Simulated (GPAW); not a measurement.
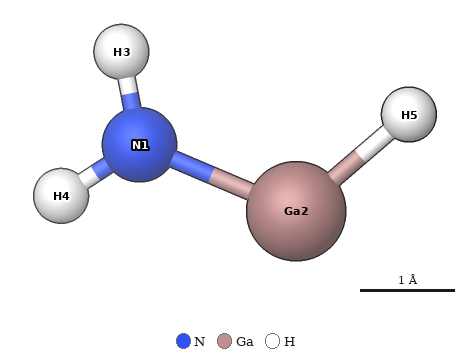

Fig. 1: The structure as given in the input (ball-and-stick view, seen on its broad side; atoms are numbered from 1 in the order of the input). Sticks mark near contacts. Bond lengths as drawn: Ga–H 1.59 Å, Ga–N 1.83 Å and H–N 1.01 Å.

Calculation of the molecule and its ions of GaNH₃ (part 1 of 3)

- system: GaNH₃, multiplicity 2, SMILES [NH2][GaH]
- method: PBE/dzp, UKS, dispersion D3(BJ), scalar-relativistic datasets (GPAW 26.7.0)

The geometry comes from this level: PBE0-D4/def2-TZVP.

## Input (ipea.py)
```python
from ase.calculators.mixing import SumCalculator
from ase.io.zmatrix import parse_zmatrix
from dftd3.ase import DFTD3
from gpaw import GPAW

mol = parse_zmatrix("""
N
Ga 1 1.825229
H 1 1.008068 2 123.79517
H 1 1.005722 3 111.8966 2 -179.99973
H 2 1.594126 1 116.86458 4 -179.93664
""")
mol.center(vacuum=5.0)

energies = {}
for name, charge, unpaired in [('neutral', 0, 1), ('oxidised', 1, 0), ('reduced', -1, 2)]:
    mol.set_initial_magnetic_moments([unpaired / len(mol)] * len(mol))
    dft = GPAW(mode='lcao',
               basis='dzp',
               h=0.18,
               xc='PBE',
               charge=charge,
               occupations={'name': 'fermi-dirac', 'width': 0.0, 'fixmagmom': unpaired > 0},
               maxiter=150,
               poissonsolver={'name': 'fd'},
               symmetry='off',
               txt='-')
    mol.calc = SumCalculator([DFTD3(method='PBE', damping='d3bj'), dft])
    energies[name] = mol.get_potential_energy()
    print(f'{name:10} {energies[name]:12.5f} eV')

ip = energies['oxidised'] - energies['neutral']
print(f'Vertical IP = {ip:.3f} eV')
ea = energies['neutral'] - energies['reduced']
print(f'Vertical EA: {ea:.3f} eV')
```

Launched with:
```bash
python ipea.py > ipea.log
```

## Log
```
__  _  _
 | _ |_)|_||  |
 |__||  | ||/\| - 26.7.0

units:  Angstrom and eV
cores:  1
OpenMP: False

Versions:
  Python: 3.12.14
  ASE:    3.29.0
  Numpy:  2.5.5
  Scipy:  1.18.1
  Libxc:  7.0.0

Input parameters:
  mode=LCAO(),
  basis={'default': 'dzp'},
  charge=0.0,
  h=0.18,
  maxiter=150,
  occupations=Occupations(name='fermi-dirac', width=0.0, fixmagmom=True),
  poissonsolver=PoissonSolver(name='fd'),
  symmetry=Symmetry(point_group=False, time_reversal=False),
  xc=XC(name='PBE')
         .-------------------------------.
        /|                               |
       / |                               |
      /  |                               |
     /   |                               |
    /    |                               |
   /     |                               |
  /      |                               |
 *       |                               |
 |       |                H              |
 |       |        N    Ga                |
 |       |      H                        |
 |       .-------------------------------.
 |      /                               /
 |     /                               /
 |    /                               /
 |   /                               /
 |  /                               /
 | /                               /
 |/                               /
 *-------------------------------*

Atoms  # Å, Bohr magnetons
|   | symbol |        x |        y |        z |    initial magnetic moments |
|---|--------|----------|----------|----------|-----------------------------|
| 0 |      N | 5.566870 | 5.830744 | 5.000004 | ( 0.0000,  0.0000,  0.2000) |
| 1 |     Ga | 7.392099 | 5.830744 | 5.000004 | ( 0.0000,  0.0000,  0.2000) |
| 2 |      H | 5.006157 | 6.668480 | 5.000004 | ( 0.0000,  0.0000,  0.2000) |
| 3 |      H | 5.000000 | 5.000000 | 5.000000 | ( 0.0000,  0.0000,  0.2000) |
| 4 |      H | 8.112458 | 7.252826 | 5.001585 | ( 0.0000,  0.0000,  0.2000) |

Unit cell  # Å
| periodic |         x |         y |         z |   lengths |    angles |
|----------|-----------|-----------|-----------|-----------|-----------|
|       no | 13.112458 |  0.000000 |  0.000000 | 13.112458 | 90.000000 |
|       no |  0.000000 | 12.252826 |  0.000000 | 12.252826 | 90.000000 |
|       no |  0.000000 |  0.000000 | 10.001585 | 10.001585 | 90.000000 |

Number of symmetries: 1
Symmetry operations  # r_c * U_cc + t_c -> r_c
|   | kind |            matrix            |
|---|------|------------------------------|
| 0 |  E   |  1, 0, 0,  0, 1, 0,  0, 0, 1 |

BZ-sampling:
  Number of BZ points: 1
  Number of IBZ points: 1

  Monkhorst-Pack size: [1, 1, 1]
  Monkhorst-Pack shift: [0, 0, 0]

K-points  # in reciprocal-cell coordinates
|   |                                coordinates |     weight |
|---|--------------------------------------------|------------|
| 0 | (  0.00000000,   0.00000000,   0.00000000) | 1.00000000 |

basis functions: 41
Spin-components: 2 (collinear spins)
Bands:           11
Projectors:      19
Spin-degeneracy: 1
Datatype:        <class 'float'>

  Storage: CPU
  Wave functions: 7_216 bytes (7_216 per core)

Parallelization:
  kpt:    1
  domain: 1
  band:   1

Density:
  Valence electrons: 11.0
  Components: 2
  Grid points: [72 68 56]
  Charge: 0.0  # |e|

Potential:
  Grid points: [72 68 56]

species:
  N:
    name:    Nitrogen
    Z:       7.0
    valence: 5
    core:    2
    charge:  0.0  # [|e|]
    file:    N.PBE.gz
    compensation charges:
      type: gauss
      rc: 0.18  # [Å]
      lmax: 2
    cutoffs:
      filter: 1.11  # [Å]
      core: 0.96  # [Å]
    projectors
    | kind |    occ | energy [eV] | rcut [Å] |
    |------|--------|-------------|----------|
    |   2s |  2.000 |     -18.583 |    0.603 |
    |   2p |  3.000 |      -7.089 |    0.529 |
    |    s |        |       8.629 |    0.603 |
    |    p |        |      20.123 |    0.529 |
    |    d |        |       0.000 |    0.577 |

    LCAO basis set for N:
      Name: dzp
      File: N.dzp.basis.gz
      Number of radial functions: 5
      Number of spherical harmonics: 13
        l=0, rc=4.8594 Bohr: 2s-sz confined orbital
        l=1, rc=6.0625 Bohr: 2p-sz confined orbital
        l=0, rc=2.6094 Bohr: 2s-dz split-valence wave
        l=1, rc=3.2656 Bohr: 2p-dz split-valence wave
        l=2, rc=6.0625 Bohr: d-type Gaussian polarization
      Number of RI-basis functions 0

  Ga:
    name:    Gallium
    Z:       31.0
    valence: 3
    core:    28
    charge:  0.0  # [|e|]
    file:    Ga.PBE.gz
    compensation charges:
      type: gauss
      rc: 0.37  # [Å]
      lmax: 2
    cutoffs:
      filter: 2.06  # [Å]
      core: 4.17  # [Å]
    projectors
    | kind |    occ | energy [eV] | rcut [Å] |
    |------|--------|-------------|----------|
    |   4s |  2.000 |      -8.945 |    1.164 |
    |   4p |  1.000 |      -2.580 |    1.164 |
    |    s |        |      18.266 |    1.164 |
    |    p |        |      24.631 |    1.164 |
    |    d |        |       0.000 |    1.164 |

    LCAO basis set for Ga:
      Name: dzp
      File: Ga.dzp.basis.gz
      Number of radial functions: 5
      Number of spherical harmonics: 13
        l=0, rc=7.2656 Bohr: 4s-sz confined orbital
        l=1, rc=10.3438 Bohr: 4p-sz confined orbital
        l=0, rc=4.1406 Bohr: 4s-dz split-valence wave
        l=1, rc=6.0938 Bohr: 4p-dz split-valence wave
        l=2, rc=10.3438 Bohr: d-type Gaussian polarization
      Number of RI-basis functions 0

  H:
    name:    Hydrogen
    Z:       1.0
    valence: 1
    core:    0
    charge:  0.0  # [|e|]
    file:    H.PBE.gz
    compensation charges:
      type: gauss
      rc: 0.15  # [Å]
      lmax: 2
    cutoffs:
      filter: 0.85  # [Å]
      core: 0.53  # [Å]
    projectors
    | kind |    occ | energy [eV] | rcut [Å] |
    |------|--------|-------------|----------|
    |   1s |  1.000 |      -6.494 |    0.476 |
    |    s |        |      20.717 |    0.476 |
    |    p |        |       0.000 |    0.476 |

    LCAO basis set for H:
      Name: dzp
      File: H.dzp.basis.gz
      Number of radial functions: 3
      Number of spherical harmonics: 5
        l=0, rc=6.4219 Bohr: 1s-sz confined orbital
        l=0, rc=3.6094 Bohr: 1s-dz split-valence wave
        l=1, rc=6.4219 Bohr: p-type Gaussian polarization
      Number of RI-basis functions 0

Reference energy: -54403.863520  # eV

eigensolver:
  <gpaw.new.lcao.eigensolver.LCAOEigensolver object at 0x7efef90f7380>
density mixing:
  MSR1-Mixer
  Pratt-step length: 0.05
  Maximum mixing coefficient: 0.75
  Old densities: 10
  SVD Regularization: 0.005
  Good broyden scale: 1.0
  Trust region scale: 1.0
  Backstep threshold: 4.0
  History deletion threshold: 6.0
  Fourier metric: weight=20.0, sigma=0.015

occupation numbers:
  Fixed magnetic moment: 1.000
  # Zero width

Jacobi solver with 4 multi-grid levels
    Coarsest grid: 18 x 17 x 14 points
    Stencil: 6*3+1=19 point O(h^6) finite-difference Laplacian
    Max iterations: 1000
    Tolerance: 2.000000e-10

xc functional:
  name: PBE with 2 nearest neighbor stencil
interpolation: tri-quintic # 5. degree polynomial

         .-------------------------------.
        /|                               |
       / |                               |
      /  |                               |
     /   |                               |
    /    |                               |
   /     |                               |
  /      |                               |
 *       |                               |
 |       |                H              |
 |       |        N    Ga                |
 |       |      H                        |
 |       .-------------------------------.
 |      /                               /
 |     /                               /
 |    /                               /
 |   /                               /
 |  /                               /
 | /                               /
 |/                               /
 *-------------------------------*

Atoms  # Å, Bohr magnetons
|   | symbol |        x |        y |        z |    initial magnetic moments |
|---|--------|----------|----------|----------|-----------------------------|
| 0 |      N | 5.566870 | 5.830744 | 5.000004 | ( 0.0000,  0.0000,  0.2000) |
| 1 |     Ga | 7.392099 | 5.830744 | 5.000004 | ( 0.0000,  0.0000,  0.2000) |
| 2 |      H | 5.006157 | 6.668480 | 5.000004 | ( 0.0000,  0.0000,  0.2000) |
| 3 |      H | 5.000000 | 5.000000 | 5.000000 | ( 0.0000,  0.0000,  0.2000) |
| 4 |      H | 8.112458 | 7.252826 | 5.001585 | ( 0.0000,  0.0000,  0.2000) |

Unit cell  # Å
| periodic |         x |         y |         z |   lengths |    angles |
|----------|-----------|-----------|-----------|-----------|-----------|
|       no | 13.112458 |  0.000000 |  0.000000 | 13.112458 | 90.000000 |
|       no |  0.000000 | 12.252826 |  0.000000 | 12.252826 | 90.000000 |
|       no |  0.000000 |  0.000000 | 10.001585 | 10.001585 | 90.000000 |

Number of symmetries: 1
Symmetry operations  # r_c * U_cc + t_c -> r_c
|   | kind |            matrix            |
|---|------|------------------------------|
| 0 |  E   |  1, 0, 0,  0, 1, 0,  0, 0, 1 |

BZ-sampling:
  Number of BZ points: 1
  Number of IBZ points: 1

  Monkhorst-Pack size: [1, 1, 1]
  Monkhorst-Pack shift: [0, 0, 0]

K-points  # in reciprocal-cell coordinates
|   |                                coordinates |     weight |
|---|--------------------------------------------|------------|
| 0 | (  0.00000000,   0.00000000,   0.00000000) | 1.00000000 |

basis functions: 41
Spin-components: 2 (collinear spins)
Bands:           11
Projectors:      19
Spin-degeneracy: 1
Datatype:        <class 'float'>

  Storage: CPU
  Wave functions: 7_216 bytes (7_216 per core)

Parallelization:
  kpt:    1
  domain: 1
  band:   1

Density:
  Valence electrons: 11.0
  Components: 2
  Grid points: [72 68 56]
  Charge: 0.0  # |e|

Potential:
  Grid points: [72 68 56]

species:
  N:
    name:    Nitrogen
    Z:       7.0
    valence: 5
    core:    2
    charge:  0.0  # [|e|]
    file:    N.PBE.gz
    compensation charges:
      type: gauss
      rc: 0.18  # [Å]
      lmax: 2
    cutoffs:
      filter: 1.11  # [Å]
      core: 0.96  # [Å]
    projectors
    | kind |    occ | energy [eV] | rcut [Å] |
    |------|--------|-------------|----------|
    |   2s |  2.000 |     -18.583 |    0.603 |
    |   2p |  3.000 |      -7.089 |    0.529 |
    |    s |        |       8.629 |    0.603 |
    |    p |        |      20.123 |    0.529 |
    |    d |        |       0.000 |    0.577 |

    LCAO basis set for N:
      Name: dzp
      File: N.dzp.basis.gz
      Number of radial functions: 5
      Number of spherical harmonics: 13
        l=0, rc=4.8594 Bohr: 2s-sz confined orbital
        l=1, rc=6.0625 Bohr: 2p-sz confined orbital
        l=0, rc=2.6094 Bohr: 2s-dz split-valence wave
        l=1, rc=3.2656 Bohr: 2p-dz split-valence wave
        l=2, rc=6.0625 Bohr: d-type Gaussian polarization
      Number of RI-basis functions 0

  Ga:
    name:    Gallium
    Z:       31.0
    valence: 3
    core:    28
    charge:  0.0  # [|e|]
    file:    Ga.PBE.gz
    compensation charges:
      type: gauss
      rc: 0.37  # [Å]
      lmax: 2
    cutoffs:
      filter: 2.06  # [Å]
      core: 4.17  # [Å]
    projectors
    | kind |    occ | energy [eV] | rcut [Å] |
    |------|--------|-------------|----------|
    |   4s |  2.000 |      -8.945 |    1.164 |
    |   4p |  1.000 |      -2.580 |    1.164 |
    |    s |        |      18.266 |    1.164 |
    |    p |        |      24.631 |    1.164 |
    |    d |        |       0.000 |    1.164 |

    LCAO basis set for Ga:
      Name: dzp
      File: Ga.dzp.basis.gz
      Number of radial functions: 5
      Number of spherical harmonics: 13
        l=0, rc=7.2656 Bohr: 4s-sz confined orbital
        l=1, rc=10.3438 Bohr: 4p-sz confined orbital
        l=0, rc=4.1406 Bohr: 4s-dz split-valence wave
        l=1, rc=6.0938 Bohr: 4p-dz split-valence wave
        l=2, rc=10.3438 Bohr: d-type Gaussian polarization
      Number of RI-basis functions 0

  H:
    name:    Hydrogen
    Z:       1.0
    valence: 1
    core:    0
    charge:  0.0  # [|e|]
    file:    H.PBE.gz
    compensation charges:
      type: gauss
      rc: 0.15  # [Å]
      lmax: 2
    cutoffs:
      filter: 0.85  # [Å]
      core: 0.53  # [Å]
    projectors
    | kind |    occ | energy [eV] | rcut [Å] |
    |------|--------|-------------|----------|
    |   1s |  1.000 |      -6.494 |    0.476 |
    |    s |        |      20.717 |    0.476 |
    |    p |        |       0.000 |    0.476 |

    LCAO basis set for H:
      Name: dzp
      File: H.dzp.basis.gz
      Number of radial functions: 3
      Number of spherical harmonics: 5
        l=0, rc=6.4219 Bohr: 1s-sz confined orbital
        l=0, rc=3.6094 Bohr: 1s-dz split-valence wave
        l=1, rc=6.4219 Bohr: p-type Gaussian polarization
      Number of RI-basis functions 0

Reference energy: -54403.863520  # eV

eigensolver:
  <gpaw.new.lcao.eigensolver.LCAOEigensolver object at 0x7efef6da2750>
density mixing:
  MSR1-Mixer
  Pratt-step length: 0.05
  Maximum mixing coefficient: 0.75
  Old densities: 10
  SVD Regularization: 0.005
  Good broyden scale: 1.0
  Trust region scale: 1.0
  Backstep threshold: 4.0
  History deletion threshold: 6.0
  Fourier metric: weight=20.0, sigma=0.015

occupation numbers:
  Fixed magnetic moment: 1.000
  # Zero width

Jacobi solver with 4 multi-grid levels
    Coarsest grid: 18 x 17 x 14 points
    Stencil: 6*3+1=19 point O(h^6) finite-difference Laplacian
    Max iterations: 1000
    Tolerance: 2.000000e-10

xc functional:
  name: PBE with 2 nearest neighbor stencil
interpolation: tri-quintic # 5. degree polynomial

Initialization done in: 36.835 s

convergence criteria:
- Maximum [total energy] change in last 3 cyles: 0.0005 eV / valence electron
- Maximum integral of absolute [dens]ity change: 0.0001 electrons / valence electron
- Maximum integral of absolute [eigenst]ate change: 4e-08 eV^2 / valence electron
maximum number of iterations: 150
```

The GPAW run behind this (5 atoms in its input) took 4.1 min on one thread of Intel Xeon at 2.7 GHz. The host was shared with other jobs, which can slow a run.
